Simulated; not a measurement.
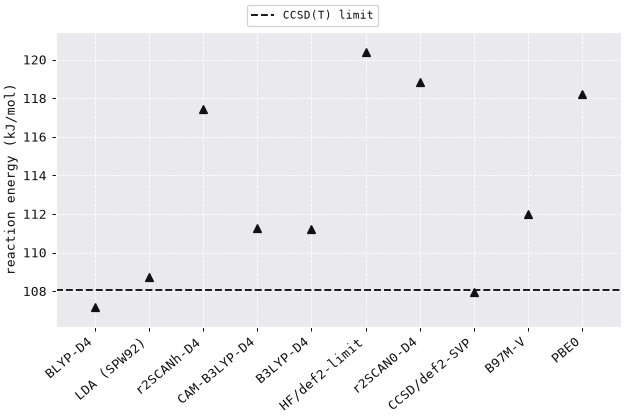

Electronic reaction energy of BSiH₃SeS ([SeH][SiH]1BS1) + C₂H₆Te (CC[TeH]) → C₂H₆SeTe (CC([SeH])[TeH]) + BSiH₃S (B1[SiH2]S1) (SMILES in brackets) at several levels (functionals in def2-TZVPP unless a basis is named), isolated molecules at PBE0-D4 triple-zeta geometries, minima by their frequencies, no zero-point or thermal terms. The line is frozen-core CCSD(T) at the basis limit (MP2 extrapolated from triple and quadruple zeta, plus CCSD(T) less MP2 in a smaller set). No dispersion term is added to PBE0. The distance of CCSD/def2-SVP to the limit includes basis error. Core potentials past Kr.

> What range do the values span, the line included?

From 107.2 kJ/mol (BLYP-D4) to 120.4 kJ/mol (HF/def2-limit).

> What do zero-point energy and temperature add?

Zero-point change −7.5 kJ/mol; at 298.15 K and 1 bar the CCSD(T) limit plus thermal terms gives an enthalpy of reaction of 99.6 and a free energy of 103.0 kJ/mol (harmonic PBE0-D4 modes, ideal gas).

Known limits of this run: no scalar relativity up to krypton; outer-core shells are correlated without core-valence functions, which makes the correlated values less sure; spin-orbit coupling is left out, and with Te it can shift these values.
